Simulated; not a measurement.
# Band gap of SnSeS (1T monolayer (Janus)) from density functionals to GW, part 2 of 2

Wanted: a ladder of band gaps for SnSeS (1T monolayer (Janus)), from density functionals to G0W0.

Density functionals, hybrids and G0W0, plane waves, PAW. Known limits of the many-body steps: finite bands, screening cutoff and k mesh; no spin-orbit coupling in G0W0; screening cutoff under 40 eV in some runs; crude mesh.

So far. Step 5 (HSE06 on the 6×6×1 mesh): Over mesh and listed points the gap is 1.668 eV, from k = Γ to k = (0.500, 0.000, 0.000). The least direct gap found is 2.104 eV, at k = (0.500, 0.000, 0.000). HSE06 against PBE: 1.668 − 0.973 = +0.695 eV, with the same mesh, files and cutoff, and both edges at the same k points. The program's warnings for this run: xc potential rough in thin density. Step 6 (PBE0 on the 6×6×1 mesh): Over mesh and listed points the gap is 2.346 eV, from k = Γ to k = (0.500, 0.000, 0.000).

In doubt: masses and optical values from hybrid runs of this build are listed as unsure (step 8), which bears on the screening that GW takes from such a start.

## Step 7: G0W0@PBE, 6×6×1 mesh, 706 empty bands, screening to 90 eV, PAW set soft_1 files

G0W0 replaces the xc potential by a self-energy built once from the orbitals of the start. Levels are corrected in the window of bands that the input names, at points of the mesh.

This step: G0W0 on PBE, plane waves, PAW; PAW set soft_1.

File input.yaml:

```yaml
crystal:
  lattice:
    - [3.7883324457, 0.0, 0.0]
    - [-1.8941662229, 3.280792136, 0.0]
    - [0.0, 0.0, 29.3]
  atoms:
    - { symbol: Sn, position: [0.0, 0.0, 0.5026720531] }
    - { symbol: S, position: [0.3333333333, 0.6666666667, 0.5523797942] }
    - { symbol: Se, position: [0.6666666667, 0.3333333333, 0.4476202058] }
  periodic: [true, true, false]
kpoints:
  mp_grid: { grid: [6, 6, 1] }
hamiltonian:
  xc: pbe
  pseudopotentials: { kind: paw, paw: { folder: soft_1 } }
scf:
  occupations: { method: fixed }
  convergence: { dr2_threshold: 1.0e-10 }
gw:
  n_empty_bands: 706
  ecut_chi: 90.0
  qp_bands: [v2, c2]
  qp_kpoints: band_edges
  screening: { model: contour_deformation }
```

Command:

```console
dft run input.yaml --threads 8 --pin off --max-ram 17510MiB --backend cpu --events-out ev --progress --plain --runs-dir out
```

Numbers of over 12 decimals in the logs are rounded to 6 here.

Output:

```text
[...]
Crystal: 3 atoms, lattice volume = 364.162 Å³
Basis set: ecut = 420 eV, 7093 PW (Γ)
Bands: 22, of which v1, the nominal top of the filled ones, is band 18 counted from 1 (17 counted from 0)
Symmetry: 6 space group operations
[...]
k-points: 7 of 36 (time reversal used)
[...]
1    20     -2.2159    -7.8040    -3.7642   -12.0489  0.7653    -1.7314    -1.7352  root
[...]
6    17     -7.1599   -17.2952     2.2125   -14.4306  0.6855    -7.8324    -7.8119  root
     6    18     -7.0215   -17.1464     1.9543   -14.5229  0.7016    -7.7172    -7.6906  root
     6    19     -4.2242   -11.1704    -3.2200   -14.9754  0.7279    -3.6267    -3.6392  root
     6    20     -0.7616    -7.8341    -4.0655   -12.4252  0.7449    -0.2213    -0.2359  root
[key lines of the parts left out:]
SCF converged after 12 iterations
Free energy (F): -12396.470070 eV
Fermi energy:    -6.252219 eV
```

Run time: 9.2 min. Hardware: 8 threads of Arm Neoverse V1, shared host; peak memory 14 GiB.

This step gave:

```yaml
bands_summed: 724
plane_waves_in_the_screening_matrix: 651
g0w0_gap_over_the_corrected_points: 2.074 eV
k_of_the_valence_top: 0, 0, 0
k_of_the_conduction_bottom: 0, -0.5, 0
starting_gap_on_the_mesh: 0.9725 eV
z_at_the_valence_top: 0.7188
z_at_the_conduction_bottom: 0.7454
least_direct_g0w0_gap_over_the_corrected_points: 2.466 eV
```

Over 6 of 7 irreducible mesh points the G0W0 gap is 2.074 eV, from k = Γ to k = (0.000, -0.500, 0.000). The PBE gap of this run on the mesh is 0.973 eV. The two states that bound the G0W0 gap lie that far apart at the start, so the correction of the gap is 2.074 − 0.973 = +1.101 eV.

## Step 8: G0W0@HSE06, 6×6×1 mesh, 328 empty bands, screening to 54 eV, PAW set soft_1 files

This step: G0W0 on HSE06, plane waves, PAW; PAW set soft_1.

input.yaml: that of step 7 with these lines changed.

```diff
@@ -13,3 +13,3 @@
 hamiltonian:
-  xc: pbe
+  xc: hse06
   pseudopotentials: { kind: paw, paw: { folder: soft_1 } }
@@ -17,6 +17,5 @@
   occupations: { method: fixed }
-  convergence: { dr2_threshold: 1.0e-10 }
 gw:
-  n_empty_bands: 706
-  ecut_chi: 90.0
+  n_empty_bands: 328
+  ecut_chi: 54.0
   qp_bands: [v2, c2]
```

Output:

```text
[...]
Crystal: 3 atoms, lattice volume = 364.162 Å³
Basis set: ecut = 420 eV, 7093 PW (Γ)
Bands: 22, of which v1, the nominal top of the filled ones, is band 18 counted from 1 (17 counted from 0)
Symmetry: 6 space group operations
[...]
k-points: 7 of 36 (time reversal used)
[...]
1    19     -3.7324   -11.4255    -2.8573   -15.0847  0.7813    -2.9173    -2.9306  root
     1    20     -1.9007    -7.4648    -3.3491   -11.3513  0.7968    -1.3586    -1.3633  root
[...]
6    17     -7.8670   -17.3216     2.1147   -15.0758  0.7431    -7.9985    -7.9981  root
     6    18     -7.6778   -17.1770     1.9025   -15.1157  0.7531    -7.8371    -7.8365  root
     6    19     -3.9776   -10.8307    -2.8497   -14.4725  0.7772    -3.1727    -3.1857  root
     6    20     -0.3619    -7.4694    -3.5586   -11.5917  0.7943     0.2058     0.2018  root
[key lines of the parts left out:]
Free energy (F): -12402.605573 eV
Fermi energy:    -6.811752 eV
```

Run time: 4.3 min. Hardware: 8 threads; peak memory 5.3 GiB.

This step gave:

- bands summed: 346
- plane waves in the screening matrix: 323
- G0W0 gap over the corrected points: 2.482 eV
- k of the valence top: 0, 0, 0
- k of the conduction bottom: 0, -0.5, 0
- starting gap on the mesh: 1.668 eV
- Z at the valence top: 0.7668
- Z at the conduction bottom: 0.7913
- least direct G0W0 gap over the corrected points: 2.930 eV

Over 6 of 7 irreducible mesh points the G0W0 gap is 2.482 eV, from k = Γ to k = (0.000, -0.500, 0.000). The HSE06 gap of this run on the mesh is 1.668 eV. The two states that bound the G0W0 gap lie that far apart at the start, so the correction of the gap is 2.482 − 1.668 = +0.814 eV. G0W0@HSE06 against G0W0@PBE with 346 bands (a further run, in the table below): 2.482 − 2.035 = +0.447 eV, with the same mesh, files and cutoffs, and both edges at the same k points.

## Step 9: Gap and time by level

Each gap is the least one over the points named; times are wall times on shared hosts, not benchmarks. A G0W0 time includes the run's own self-consistent start. Runs with listed points see these and the mesh alone, so an edge that moves elsewhere is missed. Rows marked * are further runs, not shown as steps, whose inputs differ from the G0W0 step on the same start in the columns given; solver thresholds can differ too. Rows marked ? have an edge level that the program doubts. Symmetry makes (0.500, 0.000, 0.000) and (0.000, -0.500, 0.000) one point.

```
     level   mesh       files, cutoff  bands summed, screening                            points  gap (eV)  valence top       conduction bottom  least direct gap (eV)     time
       PBE  6×6×1  soft_1 PAW, 420 eV                        -                     mesh and path     0.973            Γ   (0.500, 0.000, 0.000)                  1.365      3 s
   PBE+SOC  9×9×1  soft_1 PAW, 420 eV                        -                     mesh and path     0.844            Γ   (0.500, 0.000, 0.000)                  1.357     27 s
    r2SCAN  9×9×1  soft_1 PAW, 500 eV                        -            mesh and listed points     1.267            Γ   (0.500, 0.000, 0.000)                  1.666    6.2 s
     HSE06  6×6×1  soft_1 PAW, 420 eV                        -            mesh and listed points     1.668            Γ   (0.500, 0.000, 0.000)                  2.104     44 s
      PBE0  6×6×1  soft_1 PAW, 420 eV                        -            mesh and listed points     2.346            Γ   (0.500, 0.000, 0.000)                  2.794     44 s
G0W0@PBE*?  6×6×1  soft_1 PAW, 420 eV               134, 27 eV    6 of 7 irreducible mesh points     2.024            Γ  (0.000, -0.500, 0.000)                  2.476     22 s
 G0W0@PBE*  6×6×1  soft_1 PAW, 420 eV               346, 54 eV    6 of 7 irreducible mesh points     2.035            Γ  (0.000, -0.500, 0.000)                  2.450  1.7 min
  G0W0@PBE  6×6×1  soft_1 PAW, 420 eV               724, 90 eV    6 of 7 irreducible mesh points     2.074            Γ  (0.000, -0.500, 0.000)                  2.466  9.2 min
 G0W0@PBE*  9×9×1  soft_1 PAW, 420 eV               346, 54 eV  10 of 12 irreducible mesh points     2.145            Γ   (0.000, 0.444, 0.000)                  2.551  5.7 min
 G0W0@PBE*  3×3×1  soft_1 PAW, 420 eV               346, 54 eV    2 of 3 irreducible mesh points     2.201            Γ   (0.000, 0.333, 0.000)                  2.376     27 s
G0W0@HSE06  6×6×1  soft_1 PAW, 420 eV               346, 54 eV    6 of 7 irreducible mesh points     2.482            Γ  (0.000, -0.500, 0.000)                  2.930  4.3 min
```

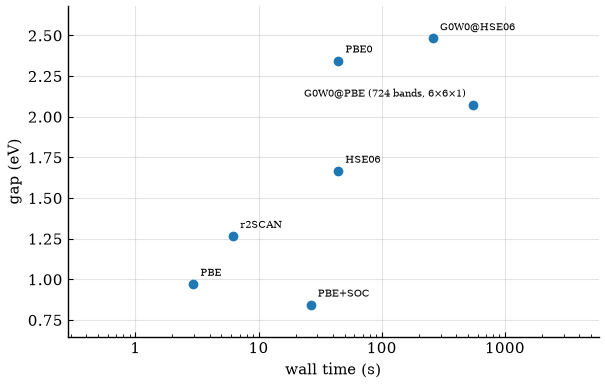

Gap against wall time for the runs shown as steps.

## Step 10: Summary of results

```
PBE, over mesh and path                                          : 0.973 eV
PBE+SOC, over mesh and path                                      : 0.844 eV
r2SCAN, over mesh and listed points                              : 1.267 eV
HSE06, over mesh and listed points                               : 1.668 eV
PBE0, over mesh and listed points                                : 2.346 eV
G0W0@PBE (724 bands, 6×6×1), over 6 of 7 irreducible mesh points : 2.074 eV
G0W0@HSE06, over 6 of 7 irreducible mesh points                  : 2.482 eV
known limits                                                     : finite bands, screening cutoff and k mesh; no spin-orbit coupling in G0W0; screening cutoff under 40 eV in some runs; crude mesh
```

What this shows: The rows run from 0.844 eV (PBE+SOC) to 2.482 eV (G0W0@HSE06). They differ in mesh, plane-wave cutoff, bands and screening cutoff of G0W0 and the points over which the gap was sought as well as in level, so only pairs that share these are like for like. HSE06 against PBE: 1.668 − 0.973 = +0.695 eV, with the same mesh, files and cutoff, and both edges at the same k points. PBE0 against HSE06: 2.346 − 1.668 = +0.678 eV, with the same mesh, files and cutoff, and both edges at the same k points. G0W0@HSE06 against G0W0@PBE with 346 bands: 2.482 − 2.035 = +0.447 eV, with the same mesh, files and cutoffs, and both edges at the same k points. G0W0@PBE (724 bands, 6×6×1) moves the gap of its own start on the mesh by 2.074 − 0.973 = +1.101 eV, between the same two levels. Both edges that PBE shows over mesh and path lie at k points where levels were corrected. Levels at other points were not corrected, so a lower G0W0 gap elsewhere in the zone is not ruled out. G0W0@HSE06 moves the gap of its own start on the mesh by 2.482 − 1.668 = +0.814 eV, between the same two levels. Both edges that HSE06 shows over mesh and listed points lie at k points where levels were corrected. Levels at other points were not corrected, so a lower G0W0 gap elsewhere in the zone is not ruled out. What spin-orbit coupling does to the G0W0 levels was not computed, so no sum with the G0W0 gap is formed. For G0W0@PBE: from 134 bands and 27 eV to 724 bands and 90 eV the gap moves by 2.074 − 2.024 = +0.050 eV (rung by rung 2.024, 2.035, 2.074 eV); bands and screening cutoff rise together, so their parts are not told apart. An edge row is in doubt in the run with 134 bands, so no limit is drawn and it is not known. The other G0W0 rows are shown at one basis each (346 bands), so their distance from the limit is not known here. With the 9×9×1 mesh in place of the 6×6×1 mesh and all else as in the G0W0@PBE row with 346 bands, the gap differs by 2.145 − 2.035 = +0.110 eV, and that of the start by 1.034 − 0.973 = +0.061 eV; an edge lies at another k point, so this need not be the shift of one pair of states. With the 3×3×1 mesh in place of the 6×6×1 mesh and all else as in the G0W0@PBE row with 346 bands, the gap differs by 2.201 − 2.035 = +0.166 eV, and that of the start by 1.448 − 0.973 = +0.475 eV; an edge lies at another k point, so this need not be the shift of one pair of states. The G0W0 runs are scalar-relativistic. G0W0 is shown with one set of atomic data (soft_1 PAW), so the error from the files is not known here. A screening cutoff under 40 eV is crude: G0W0@PBE with 134 bands at 27 eV. The 3×3×1 mesh is crude for this cell: the images of its supercell lie only 11 Å apart. Failed or unusable runs of this series, left out of the table: G0W0@PBE (6×6×1 mesh, soft_1 PAW files, 420 eV, 1297 empty bands) reached its time limit after 25 min.

[Paths, hosts, dates, memory and timing lines, banners, echoed tables and standing remarks are left out of the program output.]

[Logs are printed without paths, hosts, clocks, repeated set-up lines and the standing remarks that a program may print on its own settings, such as how far it seeks lower states.]

[Runs of the session that timed out or met a known fault of the program may be left out.]

[Cells called generated may have been cut or substituted from an entry of the Crystallography Open Database or the Materials Project.]

[Hosts, paths, dates, database ids (printed as entryN), source tags and the programs' standing remarks are cut or masked in the printed files.]
